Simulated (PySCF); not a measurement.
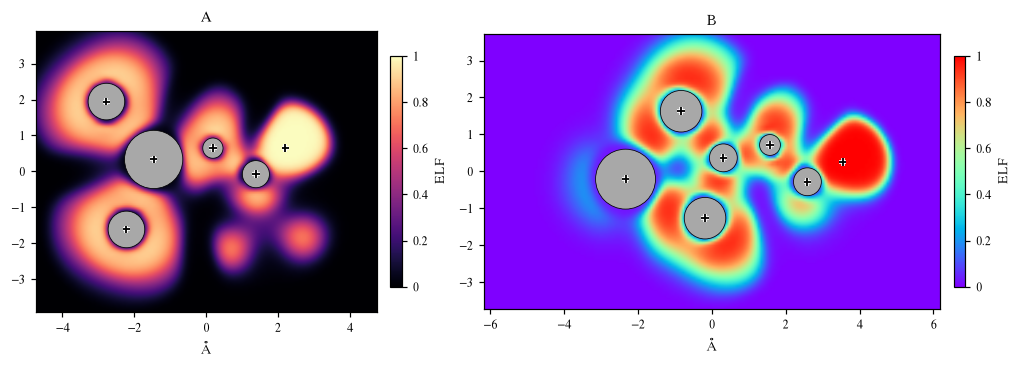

The electron localisation function of 2 systems, each on a plane through atoms (crosses mark nuclei in the plane; grey discs cover the cores).

Method: PBE0/pcSseg-1 Al:pcSseg-2, SCF density, gas phase, non-relativistic (PySCF 2.14.0).

System 1: C₄H₉AlOS₂ (AlMe2(S2COMe)), the plane of atoms S10, C11 and S14. Geometry: PBE0-D3(BJ)/def2-SVP.

```yaml
atoms:
  - { symbol: Al, position_ang: [1.1738, 0.3488, 0.5243] }
  - { symbol: C, position_ang: [1.2881, 0.3658, 2.4769] }
  - { symbol: H, position_ang: [0.2965, 0.4554, 2.9479] }
  - { symbol: H, position_ang: [1.9041, 1.2080, 2.8351] }
  - { symbol: H, position_ang: [1.7557, -0.5586, 2.8565] }
  - { symbol: C, position_ang: [2.6998, 0.2753, -0.6976] }
  - { symbol: H, position_ang: [2.3807, 0.2340, -1.7512] }
  - { symbol: H, position_ang: [3.3227, -0.6142, -0.5023] }
  - { symbol: H, position_ang: [3.3530, 1.1569, -0.5825] }
  - { symbol: S, position_ang: [-0.5274, 1.8007, -0.2737] }
  - { symbol: C, position_ang: [-1.2983, 0.3144, -0.5831] }
  - { symbol: O, position_ang: [-2.4909, 0.3695, -1.1204] }
  - { symbol: C, position_ang: [-3.1977, -0.8281, -1.4085] }
  - { symbol: S, position_ang: [-0.5354, -1.1644, -0.2057] }
  - { symbol: H, position_ang: [-4.1509, -0.5137, -1.8485] }
  - { symbol: H, position_ang: [-2.6311, -1.4470, -2.1202] }
  - { symbol: H, position_ang: [-3.3711, -1.4032, -0.4867] }
```

System 2: C₃H₇AlCl₂O (SMILES CC(C)[O][Al]([Cl])[Cl]), the plane of atoms Cl2, Al1 and Cl3. Geometry: PBE0-D3(BJ)/def2-SVP.

```csv
atom,x (Å),y (Å),z (Å)
Al,0.7179,1.8955,-1.0485
Cl,2.2378,2.9494,-1.9981
Cl,-1.2392,2.6265,-1.1135
O,1.1098,0.4687,-0.2569
C,0.4300,-0.6062,0.3476
C,-0.3859,-1.3546,-0.6929
C,-0.4161,-0.1219,1.5133
H,1.2093,-1.2844,0.7399
H,-1.1849,-0.7063,-1.0906
H,-0.8594,-2.2505,-0.2637
H,0.2565,-1.6713,-1.5279
H,0.2030,0.4447,2.2249
H,-1.2274,0.5340,1.1581
H,-0.8708,-0.9672,2.0515
```

Which map belongs to which system?

Panel A is system 2, C₃H₇AlCl₂O: the plane holds Al, Cl, O, C and H. C–O (1.41 Å): the ELF peaks at about 0.90 between the atoms: a polar covalent bond. Panel B is system 1, C₄H₉AlOS₂: the plane holds Al, S, C, O and H. C–O (1.31 Å): the ELF peaks at about 0.90 between the atoms (a polar covalent bond).

Run times: of two timed runs behind this (PBE0/pcSseg-1 Al:pcSseg-2 NMR shielding; inputs of 14 to 17 atoms), the shorter needed 39 s of wall time and the longer 50 s, on one thread of Arm Neoverse N1 or Arm Neoverse V2. The hosts were shared with other jobs, which can slow a run.
